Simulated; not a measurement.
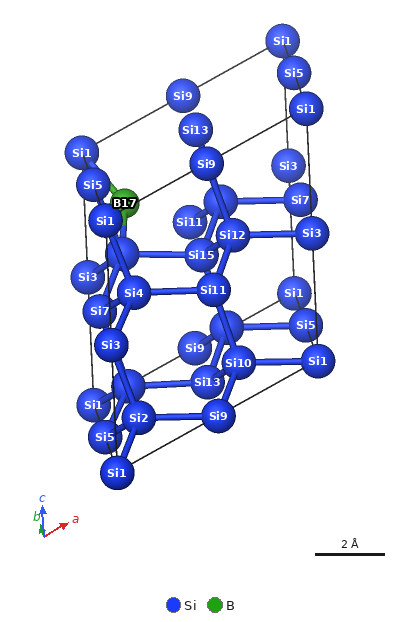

The starting structure (ball-and-stick view of the cell of the calculation, seen at an oblique angle; atoms are numbered from 1 in the order of the input). An atom can appear more than once, as a periodic image.

**Nudged elastic band, with input and output: Si16B (part 1 of 2)**

Si16B (defect cell, 17 atoms in the cell), computed with DFT PBEsol, scalar-relativistic, plane waves, PAW, spin-polarised.

The run did not end well. It belongs to a series of runs on one base structure; here: band between the two ends. Figures and captions count atoms from 1; the log counts them from 0 in places.

**The program's output**
```
Warning: neb: disabling space-group detection — the band's intermediate images generally break the endpoint symmetry, so no spatial operation reduces the k-mesh or symmetrises the density, except that a semilocal band can use its path's symmetry ahead of convergence; time reversal is kept, so that k and −k are solved as one point where they differ and the mesh holds both, and exact exchange and, on two spinor components, a DFT+U term hold to it where the run has them: on two components no moment then forms, and a state that bears one, which a typed moment (crystal.atoms[].spin; refused beside efield: under a hybrid functional) reaches, can lie lower, under hf by electronvolts; crystal.symmetry.detect: false (a key that needs symmetry detection or time reversal refuses this as the deck is read) with time_reversal: false beside it drops time reversal too
Engine: dft, x86_64-unknown-linux-gnu
Pseudopotentials: kind: paw
Pseudopotential: Si, paw, valence charge 4, recommended cutoff 420 eV (normal), Si.paw
Pseudopotential: B, paw, valence charge 3, recommended cutoff 420 eV (normal), B.paw
Functional definition: PBEsol
  exchange = pbesol_x
  correlation = pbesol_c
parallel-image band execution: 2 concurrent image workers
NEB image 0
Crystal: 17 atoms, lattice volume = 320.206 Å³
Basis set: ecut = 420 eV, 6231 PW (Γ), exchange–correlation on 108×108×108 points (8 copies of the dense FFT grid, shifted against one another)
Bands: 51, of which v1, the nominal top of the filled ones, is band 34 counted from 1 (33 counted from 0)
Symmetry: 1 space group operations
k-points: 8
Non-local potential: Si, projectors of the file, l = 0: 2, l = 1: 2, l = 2: 2
Non-local potential: B, projectors of the file, l = 0: 2, l = 1: 2, l = 2: 1
PAW form: soft (Blöchl's): semilocal exchange-correlation on the pseudo side does not see the compensation charge
PAW frozen core: Si, regenerated for the run's functional, and the local potential with it (the file was generated under x = pbe(κ = 0.804, μ = 0.2195149727645171), c = pbe(β = 0.06672455060314922))
PAW frozen core: B, regenerated for the run's functional, and the local potential with it (the file was generated under x = pbe(κ = 0.804, μ = 0.2195149727645171), c = pbe(β = 0.06672455060314922))
PAW one-centre angular grid: Si, 110 points (default); XC on 64 Gauss nodes
PAW one-centre angular grid: B, 110 points (default); XC on 64 Gauss nodes
Initial density: superposition of atomic densities (chi_scale 0.1, normalization cell, long waves kept (reshape's long-wave potential 0.02 eV rms))
Initial wavefunctions: pseudopotential atomic-orbital guess
Functional: x = pbesol(κ = 0.804, μ = 0.12345679012345678), c = pbesol(β = 0.046)
SCF iter   1: F=—  HF=-10093.858297 eV  |F-HF|=—  |Δ(HF+E_count)|=         —  Δρ=2.29e-2 (↑2.29e-2 ↓2.29e-2)  dr2=6.98e0  dr2_m=0.00e0  M=0.000 μB ∫|m|=0.000 μB  β_m=0.30  ethr=3.10e-3  ⟨swp⟩=9.0  Hψ=2246  notcnv=0  defer=26
preconditioner: auto → Resta (q_TF=auto, 2.102 Å⁻¹)  ε∞=5.4  [insulator: Δε(μ)=0.310 eV  Ē_g=8.074 eV  σ=0.020 eV  W_gap=1.00  n_scr=58 (ndim 8)  ℏωp=17.0 eV  f_vac=0.000  D(μ)=0.00/eV (n_scr^D=0)  ε∞_Penn≈5.4]
spin=Collinear: Resta preconditioning applied to the charge; magnetization (m = ρ↑ − ρ↓) channel mixes plain (no charge-response kernel on spin).
SCF iter   2: F=—  HF=-10092.928018 eV  |F-HF|=—  |Δ(HF+E_count)|=   9.30e-1  Δρ=1.69e-2 (↑1.69e-2 ↓1.69e-2)  dr2=3.59e0  dr2_m=0.00e0  M=0.000 μB ∫|m|=0.000 μB  β_m=0.65  ethr=3.10e-3  ⟨swp⟩=1.8  Hψ=486  notcnv=0  defer=37
SCF iter   3: F=—  HF=-10091.917447 eV  |F-HF|=—  |Δ(HF+E_count)|=    1.01e0  Δρ=2.03e-3 (↑2.03e-3 ↓2.03e-3)  dr2=1.13e-1  dr2_m=0.00e0  M=0.000 μB ∫|m|=0.000 μB  β_m=0.63  ethr=3.10e-3  ⟨swp⟩=2.9  Hψ=615  notcnv=0  defer=37
SCF iter   4: F=—  HF=-10091.906364 eV  |F-HF|=—  |Δ(HF+E_count)|=   1.11e-2  Δρ=8.25e-4 (↑8.25e-4 ↓8.25e-4)  dr2=8.27e-3  dr2_m=0.00e0  M=0.000 μB ∫|m|=0.000 μB  β_m=0.82  ethr=1.69e-4  ⟨swp⟩=2.9  Hψ=567  notcnv=0  defer=86
SCF iter   5: F=—  HF=-10091.912109 eV  |F-HF|=—  |Δ(HF+E_count)|=   5.75e-3  Δρ=1.14e-4 (↑1.14e-4 ↓1.14e-4)  dr2=3.99e-4  dr2_m=0.00e0  M=0.000 μB ∫|m|=0.000 μB  β_m=0.86  ethr=1.23e-5  ⟨swp⟩=2.2  Hψ=574  notcnv=0  defer=86
SCF iter   6: F=—  HF=-10091.912229 eV  |F-HF|=—  |Δ(HF+E_count)|=   1.19e-4  Δρ=2.78e-5 (↑2.78e-5 ↓2.78e-5)  dr2=1.16e-5  dr2_m=0.00e0  M=0.000 μB ∫|m|=0.000 μB  β_m=0.91  ethr=5.95e-7  ⟨swp⟩=2.0  Hψ=546  notcnv=0  defer=86
SCF iter   7: F=—  HF=-10091.912230 eV  |F-HF|=—  |Δ(HF+E_count)|=   9.76e-7  Δρ=6.03e-6 (↑6.03e-6 ↓6.03e-6)  dr2=5.85e-7  dr2_m=0.00e0  M=0.000 μB ∫|m|=0.000 μB  β_m=0.92  ethr=1.72e-8  ⟨swp⟩=2.0  Hψ=672  notcnv=0  defer=86
SCF iter   8: F=-10091.912230 eV  HF=-10091.912230 eV  |F-HF|=1.37e-8  |Δ(HF+E_count)|=   3.83e-7  Δρ=1.30e-6 (↑1.30e-6 ↓1.30e-6)  dr2=3.28e-8  dr2_m=0.00e0  M=0.000 μB ∫|m|=0.000 μB  ethr=1.49e-10  ⟨swp⟩=4.0  Hψ=1230  notcnv=0
SCF 1 converged in 8 iterations: F = -10091.912230 eV  dr2 = 3.28e-8
  greatest PAW one-centre occupation: 0.654 electrons in one spin orbital (limit 2), on the Si atom at site 6 (counted from 0), in its partial waves of l = 0
NSCF: frozen V_eff on 8 k-points
NEB image 6
SCF iter   1: F=—  HF=-10093.660505 eV  |F-HF|=—  |Δ(HF+E_count)|=         —  Δρ=2.24e-2 (↑2.24e-2 ↓2.24e-2)  dr2=6.43e0  dr2_m=0.00e0  M=0.000 μB ∫|m|=0.000 μB  β_m=0.30  ethr=3.10e-3  ⟨swp⟩=10.0  Hψ=2328  notcnv=0  defer=5
preconditioner: auto → Resta (q_TF=auto, 2.102 Å⁻¹)  ε∞=5.5  [insulator: Δε(μ)=0.416 eV  Ē_g=8.048 eV  σ=0.020 eV  W_gap=1.00  n_scr=58 (ndim 8)  ℏωp=17.0 eV  f_vac=0.000  D(μ)=0.00/eV (n_scr^D=0)  ε∞_Penn≈5.5]
spin=Collinear: Resta preconditioning applied to the charge; magnetization (m = ρ↑ − ρ↓) channel mixes plain (no charge-response kernel on spin).
SCF iter   2: F=—  HF=-10092.823877 eV  |F-HF|=—  |Δ(HF+E_count)|=   8.37e-1  Δρ=1.67e-2 (↑1.67e-2 ↓1.67e-2)  dr2=3.48e0  dr2_m=0.00e0  M=0.000 μB ∫|m|=0.000 μB  β_m=0.65  ethr=3.10e-3  ⟨swp⟩=1.0  Hψ=472  notcnv=0  defer=9
SCF iter   3: F=—  HF=-10091.837742 eV  |F-HF|=—  |Δ(HF+E_count)|=   9.86e-1  Δρ=1.48e-3 (↑1.48e-3 ↓1.48e-3)  dr2=5.33e-2  dr2_m=0.00e0  M=0.000 μB ∫|m|=0.000 μB  β_m=0.64  ethr=3.10e-3  ⟨swp⟩=2.5  Hψ=593  notcnv=0  defer=9
SCF iter   4: F=—  HF=-10091.838721 eV  |F-HF|=—  |Δ(HF+E_count)|=   9.79e-4  Δρ=8.07e-4 (↑8.07e-4 ↓8.07e-4)  dr2=7.88e-3  dr2_m=0.00e0  M=0.000 μB ∫|m|=0.000 μB  β_m=0.82  ethr=7.96e-5  ⟨swp⟩=2.9  Hψ=671  notcnv=0  defer=84
SCF iter   5: F=—  HF=-10091.844262 eV  |F-HF|=—  |Δ(HF+E_count)|=   5.54e-3  Δρ=1.29e-4 (↑1.29e-4 ↓1.29e-4)  dr2=4.87e-4  dr2_m=0.00e0  M=0.000 μB ∫|m|=0.000 μB  β_m=0.86  ethr=1.18e-5  ⟨swp⟩=2.0  Hψ=519  notcnv=0  defer=84
SCF iter   6: F=—  HF=-10091.844462 eV  |F-HF|=—  |Δ(HF+E_count)|=   2.00e-4  Δρ=2.40e-5 (↑2.40e-5 ↓2.40e-5)  dr2=1.02e-5  dr2_m=0.00e0  M=0.000 μB ∫|m|=0.000 μB  β_m=0.91  ethr=7.27e-7  ⟨swp⟩=2.0  Hψ=561  notcnv=0  defer=84
SCF iter   7: F=—  HF=-10091.844481 eV  |F-HF|=—  |Δ(HF+E_count)|=   1.90e-5  Δρ=6.11e-6 (↑6.11e-6 ↓6.11e-6)  dr2=6.12e-7  dr2_m=0.00e0  M=0.000 μB ∫|m|=0.000 μB  β_m=0.92  ethr=1.52e-8  ⟨swp⟩=2.0  Hψ=675  notcnv=0  defer=84
SCF iter   8: F=-10091.844481 eV  HF=-10091.844481 eV  |F-HF|=1.14e-8  |Δ(HF+E_count)|=   4.44e-7  Δρ=1.15e-6 (↑1.15e-6 ↓1.15e-6)  dr2=2.67e-8  dr2_m=0.00e0  M=0.000 μB ∫|m|=0.000 μB  ethr=1.49e-10  ⟨swp⟩=4.0  Hψ=1227  notcnv=0
SCF 2 converged in 8 iterations: F = -10091.844481 eV  dr2 = 2.67e-8
  greatest PAW one-centre occupation: 0.654 electrons in one spin orbital (limit 2), on the Si atom at site 11 (counted from 0), in its partial waves of l = 0
NSCF: frozen V_eff on 8 k-points
NEB end point (image 0): max|allowed force component| = 9.075e-3 eV/Å (the criterion of neb.relax_end_points is 1.000e-2)
NEB end point (image 6): max|allowed force component| = 2.863e-2 eV/Å (the criterion of neb.relax_end_points is 1.000e-2)
NEB image 1
SCF iter   1: F=—  HF=-10093.796736 eV  |F-HF|=—  |Δ(HF+E_count)|=         —  Δρ=2.30e-2 (↑2.30e-2 ↓2.30e-2)  dr2=7.14e0  dr2_m=0.00e0  M=0.000 μB ∫|m|=0.000 μB  β_m=0.30  ethr=3.10e-3  ⟨swp⟩=8.4  Hψ=2224  notcnv=0  defer=31
preconditioner: auto → Resta (q_TF=auto, 2.102 Å⁻¹)  ε∞=5.4  [insulator: Δε(μ)=0.027 eV  Ē_g=8.076 eV  σ=0.020 eV  W_gap=0.66  n_scr=58 (ndim 8)  ℏωp=17.0 eV  f_vac=0.000  D(μ)=10.21/eV (n_scr^D=64)  ε∞_Penn≈5.4]
spin=Collinear: Resta preconditioning applied to the charge; magnetization (m = ρ↑ − ρ↓) channel mixes plain (no charge-response kernel on spin).
SCF iter   2: F=—  HF=-10092.838098 eV  |F-HF|=—  |Δ(HF+E_count)|=   9.59e-1  Δρ=1.70e-2 (↑1.70e-2 ↓1.70e-2)  dr2=3.61e0  dr2_m=0.00e0  M=0.000 μB ∫|m|=0.000 μB  β_m=0.65  ethr=3.10e-3  ⟨swp⟩=1.9  Hψ=484  notcnv=0  defer=49
[...]
preconditioner: auto → Kerker (q_TF=auto, 2.102 Å⁻¹)  [metal: Δε(μ)=0.010 eV  Ē_g=8.036 eV  σ=0.020 eV  W_gap=0.27  n_scr=58 (ndim 8)  ℏωp=17.0 eV  f_vac=0.000  D(μ)=16.77/eV (n_scr^D=168)]
spin=Collinear: Kerker preconditioning applied to the charge; magnetization (m = ρ↑ − ρ↓) channel mixes plain (no charge-response kernel on spin).
  greatest PAW one-centre occupation: 0.653 electrons in one spin orbital (limit 2), on the Si atom at site 6 (counted from 0), in its partial waves of l = 0
NEB image 2
preconditioner: auto → Kerker (q_TF=auto, 2.102 Å⁻¹)  [metal: Δε(μ)=0.004 eV  Ē_g=8.104 eV  σ=0.020 eV  W_gap=0.10  n_scr=58 (ndim 8)  ℏωp=17.0 eV  f_vac=0.000  D(μ)=14.00/eV (n_scr^D=112)]
spin=Collinear: Kerker preconditioning applied to the charge; magnetization (m = ρ↑ − ρ↓) channel mixes plain (no charge-response kernel on spin).
preconditioner: auto → Resta (q_TF=auto, 2.102 Å⁻¹)  ε∞=5.4  [insulator: Δε(μ)=0.021 eV  Ē_g=8.068 eV  σ=0.020 eV  W_gap=0.53  n_scr=58 (ndim 8)  ℏωp=17.0 eV  f_vac=0.000  D(μ)=10.94/eV (n_scr^D=64)  ε∞_Penn≈5.4]
spin=Collinear: Resta preconditioning applied to the charge; magnetization (m = ρ↑ − ρ↓) channel mixes plain (no charge-response kernel on spin).
  greatest PAW one-centre occupation: 0.651 electrons in one spin orbital (limit 2), on the Si atom at site 6 (counted from 0), in its partial waves of l = 0
NEB image 3
preconditioner: auto → Resta (q_TF=auto, 2.102 Å⁻¹)  ε∞=5.4  [insulator: Δε(μ)=0.031 eV  Ē_g=8.110 eV  σ=0.020 eV  W_gap=0.73  n_scr=58 (ndim 8)  ℏωp=17.0 eV  f_vac=0.000  D(μ)=10.01/eV (n_scr^D=64)  ε∞_Penn≈5.4]
spin=Collinear: Resta preconditioning applied to the charge; magnetization (m = ρ↑ − ρ↓) channel mixes plain (no charge-response kernel on spin).
  greatest PAW one-centre occupation: 0.642 electrons in one spin orbital (limit 2), on the Si atom at site 6 (counted from 0), in its partial waves of l = 0
NEB image 4
preconditioner: auto → Resta (q_TF=auto, 2.102 Å⁻¹)  ε∞=5.4  [insulator: Δε(μ)=0.030 eV  Ē_g=8.098 eV  σ=0.020 eV  W_gap=0.71  n_scr=58 (ndim 8)  ℏωp=17.0 eV  f_vac=0.000  D(μ)=11.36/eV (n_scr^D=88)  ε∞_Penn≈5.4]
spin=Collinear: Resta preconditioning applied to the charge; magnetization (m = ρ↑ − ρ↓) channel mixes plain (no charge-response kernel on spin).
preconditioner: auto → Kerker (q_TF=auto, 2.102 Å⁻¹)  [metal: Δε(μ)=0.003 eV  Ē_g=8.058 eV  σ=0.020 eV  W_gap=0.09  n_scr=58 (ndim 8)  ℏωp=17.0 eV  f_vac=0.000  D(μ)=15.90/eV (n_scr^D=136)]
spin=Collinear: Kerker preconditioning applied to the charge; magnetization (m = ρ↑ − ρ↓) channel mixes plain (no charge-response kernel on spin).
  greatest PAW one-centre occupation: 0.647 electrons in one spin orbital (limit 2), on the Si atom at site 11 (counted from 0), in its partial waves of l = 0
NEB image 5
preconditioner: auto → Resta (q_TF=auto, 2.102 Å⁻¹)  ε∞=5.4  [insulator: Δε(μ)=0.193 eV  Ē_g=8.063 eV  σ=0.020 eV  W_gap=1.00  n_scr=58 (ndim 8)  ℏωp=17.0 eV  f_vac=0.000  D(μ)=0.00/eV (n_scr^D=0)  ε∞_Penn≈5.4]
spin=Collinear: Resta preconditioning applied to the charge; magnetization (m = ρ↑ − ρ↓) channel mixes plain (no charge-response kernel on spin).
NEB iter   1: max|band force component| = 1.062e0 eV/Å  barrier→ = 0.1596 eV  barrier← = 0.0918 eV  Δτ_max = 0.0160 Å  (62 SCF iters)
  M     (μB):  +0.0000  +0.0000  +0.0000  +0.0000  +0.0000  +0.0000  +0.0000
  M_abs (μB):   0.0000   0.0000   0.0000   0.0000   0.0000   0.0000   0.0000
NEB image 1
Initial density: handed on by an earlier stage of this run
Initial wavefunctions: those handed on with the density
preconditioner: auto → Kerker (q_TF=auto, 2.102 Å⁻¹)  [metal: Δε(μ)=0.010 eV  Ē_g=7.916 eV  σ=0.020 eV  W_gap=0.26  n_scr=58 (ndim 8)  ℏωp=17.0 eV  f_vac=0.000  D(μ)=19.28/eV (n_scr^D=180)]
spin=Collinear: Kerker preconditioning applied to the charge; magnetization (m = ρ↑ − ρ↓) channel mixes plain (no charge-response kernel on spin).
preconditioner: auto → Resta (q_TF=auto, 2.102 Å⁻¹)  ε∞=5.6  [insulator: Δε(μ)=0.262 eV  Ē_g=7.920 eV  σ=0.020 eV  W_gap=0.53  n_scr=58 (ndim 8)  ℏωp=17.0 eV  f_vac=0.000  D(μ)=20.02/eV (n_scr^D=180)  ε∞_Penn≈5.6]
spin=Collinear: Resta preconditioning applied to the charge; magnetization (m = ρ↑ − ρ↓) channel mixes plain (no charge-response kernel on spin).
NEB image 2
preconditioner: auto → Resta (q_TF=auto, 2.102 Å⁻¹)  ε∞=5.6  [insulator: Δε(μ)=0.117 eV  Ē_g=7.928 eV  σ=0.020 eV  W_gap=0.52  n_scr=58 (ndim 8)  ℏωp=17.0 eV  f_vac=0.000  D(μ)=16.17/eV (n_scr^D=168)  ε∞_Penn≈5.6]
spin=Collinear: Resta preconditioning applied to the charge; magnetization (m = ρ↑ − ρ↓) channel mixes plain (no charge-response kernel on spin).
NEB image 3
preconditioner: auto → Resta (q_TF=auto, 2.102 Å⁻¹)  ε∞=5.6  [insulator: Δε(μ)=0.022 eV  Ē_g=7.937 eV  σ=0.020 eV  W_gap=0.57  n_scr=58 (ndim 8)  ℏωp=17.0 eV  f_vac=0.000  D(μ)=13.10/eV (n_scr^D=112)  ε∞_Penn≈5.6]
spin=Collinear: Resta preconditioning applied to the charge; magnetization (m = ρ↑ − ρ↓) channel mixes plain (no charge-response kernel on spin).
  greatest PAW one-centre occupation: 0.641 electrons in one spin orbital (limit 2), on the Si atom at site 6 (counted from 0), in its partial waves of l = 0
NEB image 4
preconditioner: auto → Kerker (q_TF=auto, 2.102 Å⁻¹)  [metal: Δε(μ)=0.017 eV  Ē_g=7.929 eV  σ=0.020 eV  W_gap=0.44  n_scr=58 (ndim 8)  ℏωp=17.0 eV  f_vac=0.000  D(μ)=20.40/eV (n_scr^D=180)]
spin=Collinear: Kerker preconditioning applied to the charge; magnetization (m = ρ↑ − ρ↓) channel mixes plain (no charge-response kernel on spin).
preconditioner: auto → Resta (q_TF=auto, 2.102 Å⁻¹)  ε∞=5.6  [insulator: Δε(μ)=0.020 eV  Ē_g=7.929 eV  σ=0.020 eV  W_gap=0.52  n_scr=58 (ndim 8)  ℏωp=17.0 eV  f_vac=0.000  D(μ)=19.40/eV (n_scr^D=180)  ε∞_Penn≈5.6]
spin=Collinear: Resta preconditioning applied to the charge; magnetization (m = ρ↑ − ρ↓) channel mixes plain (no charge-response kernel on spin).
  greatest PAW one-centre occupation: 0.646 electrons in one spin orbital (limit 2), on the Si atom at site 11 (counted from 0), in its partial waves of l = 0
NEB image 5
preconditioner: auto → Resta (q_TF=auto, 2.102 Å⁻¹)  ε∞=5.6  [insulator: Δε(μ)=0.269 eV  Ē_g=7.912 eV  σ=0.020 eV  W_gap=1.00  n_scr=58 (ndim 8)  ℏωp=17.0 eV  f_vac=0.000  D(μ)=0.00/eV (n_scr^D=0)  ε∞_Penn≈5.6]
spin=Collinear: Resta preconditioning applied to the charge; magnetization (m = ρ↑ − ρ↓) channel mixes plain (no charge-response kernel on spin).
NEB iter   2: max|band force component| = 7.184e-1 eV/Å  barrier→ = 0.1113 eV  barrier← = 0.0436 eV  Δτ_max = 0.0425 Å  (29 SCF iters)
[... from here on the SCF iterations and repeated set-up lines of each step are left out, up to the last step ...]
NEB image 1
NEB image 2
NEB image 3
NEB image 4
NEB image 5
NEB iter   3: max|band force component| = 1.940e-1 eV/Å  barrier→ = 0.0471 eV  barrier← = -0.0207 eV  CI = image 2  Δτ_max = 0.0028 Å  (35 SCF iters)
NEB image 1
NEB image 2
NEB image 3
NEB image 4
NEB image 5
NEB iter   4: max|band force component| = 1.844e-1 eV/Å  barrier→ = 0.0460 eV  barrier← = -0.0218 eV  CI = image 2  Δτ_max = 0.0454 Å  (20 SCF iters)
NEB image 1
NEB image 2
NEB image 3
NEB image 4
NEB image 5
NEB iter   5: max|band force component| = 1.327e-1 eV/Å  barrier→ = 0.0420 eV  barrier← = -0.0257 eV  CI = image 2  Δτ_max = 0.0336 Å  (30 SCF iters)
NEB image 1
NEB image 2
NEB image 3
NEB image 4
NEB image 5
NEB iter   6: max|band force component| = 1.300e-1 eV/Å  barrier→ = 0.0416 eV  barrier← = -0.0262 eV  CI = image 2  Δτ_max = 0.0843 Å  (30 SCF iters)
NEB image 1
NEB image 2
NEB image 3
NEB image 4
NEB image 5
NEB iter   7: max|band force component| = 1.824e-1 eV/Å  barrier→ = 0.0482 eV  barrier← = -0.0196 eV  CI = image 2  Δτ_max = 0.0034 Å  (33 SCF iters)
NEB image 1
NEB image 2
NEB image 3
NEB image 4
NEB image 5
NEB iter   8: max|band force component| = 1.402e-1 eV/Å  barrier→ = 0.0470 eV  barrier← = -0.0207 eV  CI = image 2  Δτ_max = 0.0179 Å  (19 SCF iters)
NEB image 1
NEB image 2
NEB image 3
NEB image 4
NEB image 5
NEB iter   9: max|band force component| = 7.107e-2 eV/Å  barrier→ = 0.0443 eV  barrier← = -0.0234 eV  CI = image 2  Δτ_max = 0.0112 Å  (26 SCF iters)
NEB image 1
NEB image 2
NEB image 3
NEB image 4
NEB image 5
NEB iter  10: max|band force component| = 7.284e-2 eV/Å  barrier→ = 0.0429 eV  barrier← = -0.0249 eV  CI = image 2  Δτ_max = 0.0014 Å  (25 SCF iters)
NEB image 1
NEB image 2
NEB image 3
NEB image 4
NEB image 5
NEB iter  11: max|band force component| = 6.695e-2 eV/Å  barrier→ = 0.0425 eV  barrier← = -0.0252 eV  CI = image 2  Δτ_max = 0.0102 Å  (17 SCF iters)
NEB image 1
NEB image 2
NEB image 3
NEB image 4
NEB image 5
NEB iter  12: max|band force component| = 6.425e-2 eV/Å  barrier→ = 0.0413 eV  barrier← = -0.0265 eV  CI = image 2  Δτ_max = 0.0107 Å  (24 SCF iters)
NEB image 1
NEB image 2
NEB image 3
NEB image 4
NEB image 5
NEB iter  13: max|band force component| = 6.499e-2 eV/Å  barrier→ = 0.0402 eV  barrier← = -0.0276 eV  CI = image 2  Δτ_max = 0.0010 Å  (24 SCF iters)
NEB image 1
NEB image 2
NEB image 3
NEB image 4
NEB image 5
NEB iter  14: max|band force component| = 6.693e-2 eV/Å  barrier→ = 0.0400 eV  barrier← = -0.0278 eV  CI = image 2  Δτ_max = 0.0011 Å  (16 SCF iters)
NEB image 1
NEB image 2
NEB image 3
NEB image 4
NEB image 5
NEB iter  15: max|band force component| = 6.816e-2 eV/Å  barrier→ = 0.0398 eV  barrier← = -0.0279 eV  CI = image 2  Δτ_max = 0.0011 Å  (16 SCF iters)
NEB image 1
NEB image 2
NEB image 3
NEB image 4
NEB image 5
NEB iter  16: max|band force component| = 6.896e-2 eV/Å  barrier→ = 0.0397 eV  barrier← = -0.0281 eV  CI = image 2  Δτ_max = 0.0011 Å  (15 SCF iters)
NEB image 1
NEB image 2
NEB image 3
NEB image 4
NEB image 5
NEB iter  17: max|band force component| = 6.945e-2 eV/Å  barrier→ = 0.0396 eV  barrier← = -0.0282 eV  CI = image 2  Δτ_max = 0.0011 Å  (15 SCF iters)
  M     (μB):  +0.0000  +0.0000  +0.0000  +0.0000  +0.0000  +0.0000  +0.0000
  M_abs (μB):   0.0000   0.0000   0.0000   0.0000   0.0000   0.0000   0.0000
NEB image 1
spin=Collinear: Kerker preconditioning applied to the charge; magnetization (m = ρ↑ − ρ↓) channel mixes plain (no charge-response kernel on spin).
NEB image 2
preconditioner: auto → Kerker (q_TF=auto, 2.102 Å⁻¹)  [metal: Δε(μ)=0.013 eV  Ē_g=7.933 eV  σ=0.020 eV  W_gap=0.35  n_scr=58 (ndim 8)  ℏωp=17.0 eV  f_vac=0.000  D(μ)=18.32/eV (n_scr^D=168)]
spin=Collinear: Kerker preconditioning applied to the charge; magnetization (m = ρ↑ − ρ↓) channel mixes plain (no charge-response kernel on spin).
NEB image 3
preconditioner: auto → Kerker (q_TF=auto, 2.102 Å⁻¹)  [metal: Δε(μ)=0.009 eV  Ē_g=7.946 eV  σ=0.020 eV  W_gap=0.25  n_scr=58 (ndim 8)  ℏωp=17.0 eV  f_vac=0.000  D(μ)=20.98/eV (n_scr^D=228)]
spin=Collinear: Kerker preconditioning applied to the charge; magnetization (m = ρ↑ − ρ↓) channel mixes plain (no charge-response kernel on spin).
NEB image 4
preconditioner: auto → Resta (q_TF=auto, 2.102 Å⁻¹)  ε∞=5.6  [insulator: Δε(μ)=0.020 eV  Ē_g=7.933 eV  σ=0.020 eV  W_gap=0.52  n_scr=58 (ndim 8)  ℏωp=17.0 eV  f_vac=0.000  D(μ)=19.51/eV (n_scr^D=180)  ε∞_
[...]
SCF iter   4: F=—  HF=-10091.841165 eV  |F-HF|=—  |Δ(HF+E_count)|=   1.41e-4  Δρ=1.35e-4 (↑1.35e-4 ↓1.35e-4)  dr2=2.34e-4  dr2_m=0.00e0  M=0.000 μB ∫|m|=0.000 μB  β_m=0.73  ethr=2.86e-6  ⟨swp⟩=2.4  Hψ=637  notcnv=0
SCF iter   5: F=—  HF=-10091.841160 eV  |F-HF|=—  |Δ(HF+E_count)|=   4.68e-6  Δρ=2.47e-5 (↑2.47e-5 ↓2.47e-5)  dr2=1.00e-5  dr2_m=0.00e0  M=0.000 μB ∫|m|=0.000 μB  β_m=0.85  ethr=3.49e-7  ⟨swp⟩=1.8  Hψ=443  notcnv=0
SCF iter   6: F=—  HF=-10091.841133 eV  |F-HF|=—  |Δ(HF+E_count)|=   2.75e-5  Δρ=6.41e-6 (↑6.41e-6 ↓6.41e-6)  dr2=8.55e-7  dr2_m=0.00e0  M=0.000 μB ∫|m|=0.000 μB  β_m=0.92  ethr=1.50e-8  ⟨swp⟩=3.0  Hψ=677  notcnv=0
SCF iter   7: F=-10091.841133 eV  HF=-10091.841133 eV  |F-HF|=1.02e-10  |Δ(HF+E_count)|=   3.18e-7  Δρ=1.06e-6 (↑1.06e-6 ↓1.06e-6)  dr2=2.69e-8  dr2_m=0.00e0  M=0.000 μB ∫|m|=0.000 μB  ethr=1.49e-10  ⟨swp⟩=4.0  Hψ=1220  notcnv=0
SCF 209 converged in 7 iterations: F = -10091.841133 eV  dr2 = 2.69e-8
NEB iter  36: max|band force component| = 2.542e-2 eV/Å  barrier→ = 0.0353 eV  barrier← = -0.0324 eV  CI = image 2  CI's point: of a kind that is not told: the force calls were inconclusive, a negative curvature could not be distinguished from the path's own, the only one lies far off the path, or fixed occupations may fill a level only in part  Δτ_max = 0.0000 Å  (292 SCF iters)
  M     (μB):  +0.0000  +0.0000  +0.0000  +0.0000  +0.0000  +0.0000  +0.0000
  M_abs (μB):   0.0000   0.0000   0.0000   0.0000   0.0000   0.0000   0.0000
```

Timing: the PBEsol path search behind this (17 atoms in its input) lasted 6.8 min of wall time on 2 threads of Intel Xeon Platinum 8581C (Emerald Rapids), with a peak memory of 1.6 GiB. Command: `dft run input.yaml --threads 2 --pin off --max-ram 5120MiB --backend cpu --events-out ev --progress --plain --runs-dir out`. The host was shared, so the time is rough. The program was a development build.
